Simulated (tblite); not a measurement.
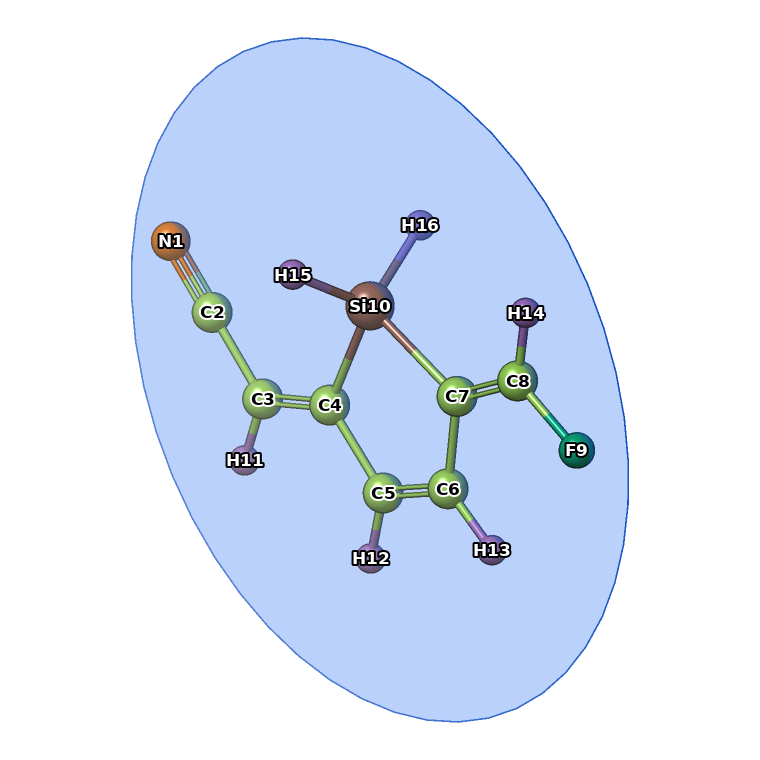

A disc through the centre of mass is drawn in. Atoms fade into the background with distance from the viewer. The computed structure is the end point of a GFN2-xTB optimisation. A GFN2-xTB frequency run at this geometry shows a minimum.

**Is the plane of the disc a mirror plane of the structure?**

Yes. The reflection leaves N1, C2, C3, C4, C5, C6, C7, C8, F9, Si10, H11, H12, H13, H14 in place and moves H15 ↔ H16. The point group is Cs.

Run time: the GFN2-xTB harmonic vibrations run behind this (16 atoms in its input) needed 1.2 s of wall time on one thread of Arm Neoverse N1, with a peak memory of 0.18 GiB. The host was shared, so the time is rough.
